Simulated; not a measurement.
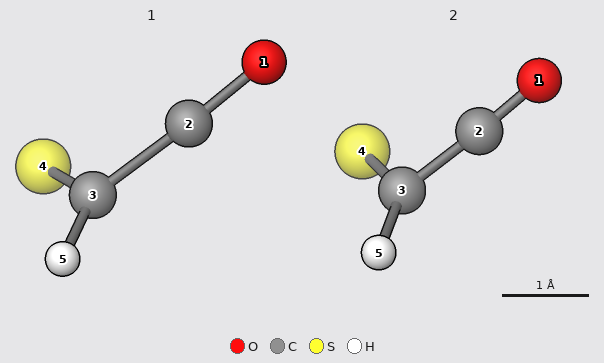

Two geometries of C₂HOS (charge +1), drawn at one scale. One is the start of a relaxation, the other its converged end. The picture is a ball-and-stick view, seen from a free direction.

All numbers below come from RKS PBE-D4/def2-SVP. (force threshold 0.03 eV/Å; at most 250 steps)

Q: Which one is relaxed?

A: Structure 1 is the relaxed one. O1 moves most after the best rigid fit: 0.40 Å. Largest moves by element: O 0.40 Å, S 0.27 Å, H 0.22 Å, C 0.17 Å. Among the contacts that change: C2–S4 2.216 → 2.523 Å, C2–C3 1.154 → 1.428 Å, O1–C2 0.918 → 1.139 Å, C3–H5 1.138 → 1.112 Å. Among the angles between lasting bonds that change: S4–C3–H5 141.5° → 129.6°, C2–C3–S4 102.7° → 110.7°, C2–C3–H5 115.8° → 119.7°. Over 9 accepted moves (10 points after the start) the energy falls by 185.6 kcal/mol. The largest force component goes from 60 to 0.013 eV/Å. The line search rejected the trial step at point 7 of the run, counted from 0.

The run behind this (5 atoms in its input) took 11 s of wall time on 2 threads of Arm Neoverse V1. Command: `dft run in.yaml --threads 2 --pin off --events-out ev --progress --plain --max-ram 4352MiB`. The host was shared, so the time is rough. The program was a development build.
